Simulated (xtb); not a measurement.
**Geometry relaxation of CH8Si3 (part 1 of 2)**

System: CH8Si3.
Method: GFN2-xTB (xtb 6.7.1).

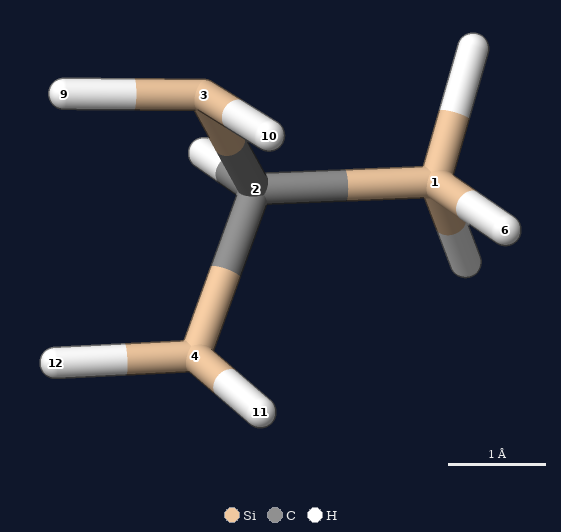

Figure 1. The structure as given in the input (stick view, seen at a tilt; atoms are numbered from 1 in the order of the input).

Input (struc.xyz)
```
12

Si    -0.897350     1.326700    -0.879430
C     -0.483170    -0.015730     0.397950
Si     1.149420     0.281790     1.315060
Si    -0.171250    -1.724260    -0.362400
H     -1.075740     2.614210    -0.202520
H      0.186930     1.425210    -1.860330
H     -2.138860     0.971280    -1.569970
H     -1.298270    -0.082850     1.120630
H      1.430070    -0.706690     2.357570
H      2.298410     0.400950     0.420850
H      0.894640    -1.722420    -1.361110
H      0.074520    -2.774510     0.627000
```

Run as:
```bash
xtb --gfn 2 --opt tight --chrg 0 -P 1 -- struc.xyz > run.log
```

Log
```
* xtb version 6.7.1
   ID    Z sym.   atoms
    1   14 Si     1, 3, 4
    2    6 C      2
    3    1 H      5-12

           -------------------------------------------------
          |                Calculation Setup                |
           -------------------------------------------------

          program call               : xtb --gfn 2 --opt tight --chrg 0 -P 1 -- struc.xyz
          coordinate file            : struc.xyz
          omp threads                :                     1

molecular fragmentation (1/2 indicates fragments):
111111111212
# atoms in fragment 1/2:    10     2
 fragment masses (1/2) :      102.31        2.02
CMA distance (Bohr)    :   3.354
constraining FC (au)   :  0.0500

           -------------------------------------------------
          |                 G F N 2 - x T B                 |
           -------------------------------------------------

      * Hamiltonian:
        H0-scaling (s, p, d)           1.850000    2.230000    2.230000
        zeta-weighting                 0.500000
      * Dispersion:
        s8                             2.700000
        a1                             0.520000
        a2                             5.000000
        s9                             5.000000
      * Repulsion:
        kExp                           1.500000    1.000000
        rExp                           1.000000
      * Coulomb:
        alpha                          2.000000
        third order                    shell-resolved
        anisotropic                    true
        a3                             3.000000
        a5                             4.000000
        cn-shift                       1.200000
        cn-exp                         4.000000
        max-rad                        5.000000

          ...................................................
          :                      SETUP                      :
          :.................................................:
          :  # basis functions                  42          :
          :  # atomic orbitals                  39          :
          :  # shells                           19          :
          :  # electrons                        24          :
          :  max. iterations                   250          :
          :  Hamiltonian                  GFN2-xTB          :
          :  restarted?                      false          :
          :  GBSA solvation                  false          :
          :  PC potential                    false          :
          :  electronic temp.          300.0000000     K    :
          :  accuracy                    1.0000000          :
          :  -> integral cutoff          0.2500000E+02      :
          :  -> integral neglect         0.1000000E-07      :
          :  -> SCF convergence          0.1000000E-05 Eh   :
          :  -> wf. convergence          0.1000000E-03 e    :
          :  Broyden damping             0.4000000          :
          :  net charge                          0          :
          :  unpaired electrons                  0          :
          ...................................................

 iter      E             dE          RMSdq      gap      omega  full diag
   1    -11.3013438 -0.113013E+02  0.545E+00    0.75       0.0  T
   2    -11.3990423 -0.976985E-01  0.263E+00    0.75       1.0  T
   3    -11.3993708 -0.328459E-03  0.223E+00    0.72       1.0  T
   4    -11.3774678  0.219030E-01  0.286E+00    0.77       1.0  T
   5    -11.3827576 -0.528982E-02  0.259E+00    0.77       1.0  T
   6    -11.4036832 -0.209256E-01  0.546E-01    0.73       1.0  T
   7    -11.4041806 -0.497402E-03  0.183E-01    0.74       1.0  T
   8    -11.4041923 -0.117221E-04  0.525E-02    0.74       1.0  T
   9    -11.4041953 -0.299812E-05  0.227E-02    0.74       1.3  T
  10    -11.4041959 -0.552214E-06  0.104E-02    0.74       2.8  T
  11    -11.4041963 -0.376037E-06  0.337E-03    0.74       8.6  T
  12    -11.4041963 -0.889665E-09  0.119E-03    0.74      24.2  T
  13    -11.4041963 -0.232147E-09  0.672E-04    0.74      43.0  T
  14    -11.4041963 -0.101324E-08  0.244E-04    0.74     118.3  T

   *** convergence criteria satisfied after 14 iterations ***

         #    Occupation            Energy/Eh            Energy/eV
      -------------------------------------------------------------
         1        2.0000           -0.7344304             -19.9849
       ...           ...                  ...                  ...
         6        2.0000           -0.4286524             -11.6642
         7        2.0000           -0.4236517             -11.5281
         8        2.0000           -0.4171516             -11.3513
         9        2.0000           -0.4144457             -11.2776
        10        2.0000           -0.3934572             -10.7065
        11        2.0000           -0.3900495             -10.6138
        12        2.0000           -0.2837633              -7.7216 (HOMO)
        13        0.0000           -0.2565734              -6.9817 (LUMO)
        14                         -0.1868201              -5.0836
        15                         -0.1763570              -4.7989
        16                         -0.1658596              -4.5133
        17                         -0.1518446              -4.1319
       ...                                ...                  ...
        39                          0.8801554              23.9502
      -------------------------------------------------------------
                  HL-Gap            0.0271900 Eh            0.7399 eV
             Fermi-level           -0.2701683 Eh           -7.3517 eV

 SCC (total)                   0 d,  0 h,  0 min,  0.006 sec
 SCC setup                      ...        0 min,  0.000 sec (  1.176%)
 Dispersion                     ...        0 min,  0.000 sec (  0.633%)
 classical contributions        ...        0 min,  0.000 sec (  0.191%)
 integral evaluation            ...        0 min,  0.001 sec ( 17.318%)
 iterations                     ...        0 min,  0.003 sec ( 50.647%)
 molecular gradient             ...        0 min,  0.002 sec ( 29.197%)
 printout                       ...        0 min,  0.000 sec (  0.732%)

         :::::::::::::::::::::::::::::::::::::::::::::::::::::
         ::                     SUMMARY                     ::
         :::::::::::::::::::::::::::::::::::::::::::::::::::::
         :: total energy             -11.286233455821 Eh    ::
         :: gradient norm              0.001504040619 Eh/a0 ::
         :: HOMO-LUMO gap              0.739876575817 eV    ::
         ::.................................................::
         :: SCC energy               -11.404180749794 Eh    ::
         :: -> isotropic ES            0.022889467346 Eh    ::
         :: -> anisotropic ES          0.003109657804 Eh    ::
         :: -> anisotropic XC          0.006820310856 Eh    ::
         :: -> dispersion             -0.011084304553 Eh    ::
         :: repulsion energy           0.117947293972 Eh    ::
         :: add. restraining           0.000000000000 Eh    ::
         :: total charge               0.000000000000 e     ::
         :::::::::::::::::::::::::::::::::::::::::::::::::::::

      -----------------------------------------------------------
     |                   =====================                   |
     |                        A N C O P T                        |
     |                   =====================                   |
     |               Approximate Normal Coordinate               |
     |                Rational Function Optimizer                |
      -----------------------------------------------------------
      -----------------------------------------------------------
     |                   =====================                   |
     |                        A N C O P T                        |
     |                   =====================                   |
     |               Approximate Normal Coordinate               |
     |                Rational Function Optimizer                |
      -----------------------------------------------------------

          ...................................................
          :                      SETUP                      :
          :.................................................:
          :   optimization level             tight          :
          :   max. optcycles                   200          :
          :   ANC micro-cycles                  20          :
          :   degrees of freedom                30          :
          :.................................................:
          :   RF solver                   davidson          :
          :   write xtbopt.log                true          :
          :   linear?                        false          :
          :   energy convergence         0.1000000E-05 Eh   :
          :   grad. convergence          0.8000000E-03 Eh/α :
          :   maxmium RF displ.          1.0000000          :
          :   Hlow (freq-cutoff)         0.1000000E-01      :
          :   Hmax (freq-cutoff)         5.0000000          :
          :   S6 in model hess.         20.0000000          :
          ...................................................

generating ANC from exact Hessian ...
Using Lindh-Hessian (1995)
 Shifting diagonal of input Hessian by    9.1570948283733362E-003
 Lowest  eigenvalues of input Hessian
    0.000000    0.000000    0.000000    0.000000    0.000000    0.000000
    0.010000    0.010049    0.010491    0.011408    0.011794    0.012813
    0.021710    0.021865    0.023267    0.023679    0.026614    0.031151
 Highest eigenvalues
    0.598568    0.600600    0.601875    0.741190    0.809330    0.967753

........................................................................
.............................. CYCLE    1 ..............................
........................................................................

 iter      E             dE          RMSdq      gap      omega  full diag
   1    -11.4041963 -0.114042E+02  0.668E-05    0.74       0.0  T
   2    -11.4041963  0.209903E-09  0.248E-04    0.74     116.4  T
   3    -11.4041963 -0.213257E-09  0.488E-05    0.74     591.5  T
     SCC iter.                  ...        0 min,  0.001 sec
     gradient                   ...        0 min,  0.002 sec
 * total energy  :   -11.2862335 Eh     change       -0.8348344E-10 Eh
   gradient norm :     0.0015042 Eh/α   predicted     0.0000000E+00 (-100.00%)
   displ. norm   :     0.0572919 α      lambda       -0.5062248E-04
   maximum displ.:     0.0275398 α      in ANC's #14, #12, #15, ...

........................................................................
.............................. CYCLE    2 ..............................
........................................................................

 iter      E             dE          RMSdq      gap      omega  full diag
   1    -11.4041816 -0.114042E+02  0.145E-01    0.74       0.0  T
   2    -11.4041622  0.194532E-04  0.123E-01    0.74       1.0  T
   3    -11.4037635  0.398697E-03  0.352E-01    0.74       1.0  T
   4    -11.4041830 -0.419542E-03  0.133E-02    0.74       2.2  T
   5    -11.4041833 -0.283318E-06  0.709E-03    0.74       4.1  T
   6    -11.4041833 -0.601807E-07  0.194E-03    0.74      14.9  T
   7    -11.4041834 -0.105449E-07  0.137E-03    0.74      21.0  T
   8    -11.4041834 -0.669601E-09  0.974E-04    0.74      29.6  T
   9    -11.4041834 -0.134115E-08  0.491E-04    0.74      58.8  T
     SCC iter.                  ...        0 min,  0.002 sec
     gradient                   ...        0 min,  0.002 sec
 * total energy  :   -11.2862422 Eh     change       -0.8756530E-05 Eh
   gradient norm :     0.0012585 Eh/α   predicted    -0.2534885E-04 ( 189.49%)
   displ. norm   :     0.0243618 α      lambda       -0.1838605E-04
   maximum displ.:     0.0108999 α      in ANC's #15, #16, #14, ...

........................................................................
.............................. CYCLE    3 ..............................
........................................................................

 iter      E             dE          RMSdq      gap      omega  full diag
   1    -11.4042411 -0.114042E+02  0.621E-02    0.74       0.0  T
   2    -11.4042400  0.117155E-05  0.452E-02    0.74       1.0  T
   3    -11.4041329  0.107091E-03  0.176E-01    0.74       1.0  T
   4    -11.4042413 -0.108398E-03  0.590E-03    0.74       4.9  T
   5    -11.4042413 -0.708457E-07  0.339E-03    0.74       8.5  T
   6    -11.4042414 -0.146522E-07  0.103E-03    0.74      28.0  T
   7    -11.4042414 -0.943656E-09  0.704E-04    0.74      41.0  T
   8    -11.4042414 -0.689713E-09  0.329E-04    0.74      87.8  T
     SCC iter.                  ...        0 min,  0.002 sec
     gradient                   ...        0 min,  0.002 sec
 * total energy  :   -11.2862559 Eh     change       -0.1369908E-04 Eh
   gradient norm :     0.0001421 Eh/α   predicted    -0.9196900E-05 ( -32.86%)
   displ. norm   :     0.0065832 α      lambda       -0.3547478E-06
   maximum displ.:     0.0042215 α      in ANC's #3, #12, #2, ...

........................................................................
.............................. CYCLE    4 ..............................
........................................................................

 iter      E             dE          RMSdq      gap      omega  full diag
   1    -11.4042425 -0.114042E+02  0.110E-02    0.74       0.0  T
   2    -11.4042423  0.177944E-06  0.975E-03    0.74       3.0  T
   3    -11.4042403  0.203426E-05  0.263E-02    0.74       1.1  T
   4    -11.4042425 -0.221445E-05  0.225E-03    0.74      12.8  T
   5    -11.4042425 -0.947787E-08  0.137E-03    0.74      21.1  T
   6    -11.4042425 -0.195840E-08  0.901E-04    0.74      32.0  T
   7    -11.4042425 -0.154236E-08  0.515E-04    0.74      56.0  T
     SCC iter.                  ...        0 min,  0.002 sec
     gradient                   ...        0 min,  0.002 sec
 * total energy  :   -11.2862562 Eh     change       -0.2717236E-06 Eh
   gradient norm :     0.0000715 Eh/α   predicted    -0.1772251E-06 ( -34.78%)
   displ. norm   :     0.0056930 α      lambda       -0.1348948E-06
   maximum displ.:     0.0035913 α      in ANC's #3, #6, #2, ...

   *** GEOMETRY OPTIMIZATION CONVERGED AFTER 4 ITERATIONS ***

------------------------------------------------------------------------
 total energy gain   :        -0.0000227 Eh       -0.0143 kcal/mol
 total RMSD          :         0.0114848 a0        0.0061 Å
 total power (kW/mol):        -0.0149177 (step)   -3.2057 (real)
------------------------------------------------------------------------

 ANCopt (total)                0 d,  0 h,  0 min,  0.019 sec
 optimizer setup                ...        0 min,  0.000 sec (  0.183%)
 model hessian                  ...        0 min,  0.001 sec (  2.792%)
 ANC generation                 ...        0 min,  0.000 sec (  0.692%)
 coordinate transformation      ...        0 min,  0.000 sec (  0.086%)
 single point calculation       ...        0 min,  0.017 sec ( 92.438%)
 optimization log               ...        0 min,  0.000 sec (  0.656%)
 hessian update                 ...        0 min,  0.000 sec (  0.072%)
 rational function              ...        0 min,  0.000 sec (  1.202%)

================
 final structure:
================
```

The xtb run behind this (12 atoms in its input) took 0.05 s of wall time on one thread of Intel Xeon 6975P-C (Granite Rapids). The host was shared with other jobs.
